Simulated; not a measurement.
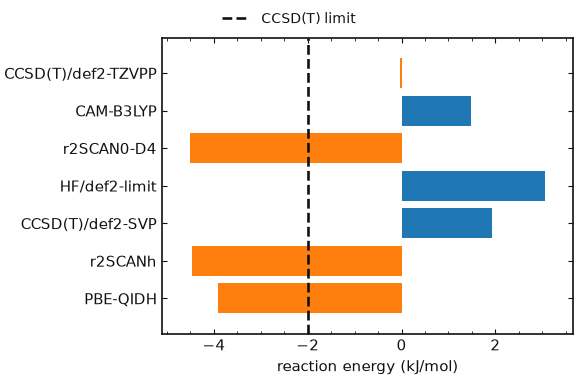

Electronic reaction energy of CH₄F₂SSi (FC[SiH](F)S) + SiH₃F (F[SiH3]) → Si₂H₄SF₂ (F[SiH2][SiH](F)S) + CH₃F (CF) (SMILES in brackets) at several levels (functionals in def2-TZVPP unless a basis is named), isolated molecules at PBE0-D4 triple-zeta geometries, minima by their frequencies, no zero-point or thermal terms. The line is frozen-core CCSD(T) at the basis limit (MP2 extrapolated from triple and quadruple zeta, plus CCSD(T) less MP2 in a smaller set). PBE-QIDH holds a correlation term that converges slowly with the basis, so part of the distance to the limit is basis error. No dispersion term is added to CAM-B3LYP, r2SCANh and PBE-QIDH. The distance of CCSD(T)/def2-TZVPP and CCSD(T)/def2-SVP to the limit includes basis error.

### What range do the values span, the line included?

From −4.5 kJ/mol (r2SCAN0-D4) to 3.1 kJ/mol (HF/def2-limit).

### Give the values.

```
             level  kJ/mol  less CCSD(T) limit
CCSD(T)/def2-TZVPP     0.0                 2.0
         CAM-B3LYP     1.5                 3.5
        r2SCAN0-D4    −4.5                −2.5
     HF/def2-limit     3.1                 5.1
  CCSD(T)/def2-SVP     1.9                 3.9
           r2SCANh    −4.5                −2.5
          PBE-QIDH    −3.9                −1.9
     CCSD(T) limit    −2.0                 0.0
```

Caveats: one conformer of each flexible molecule.
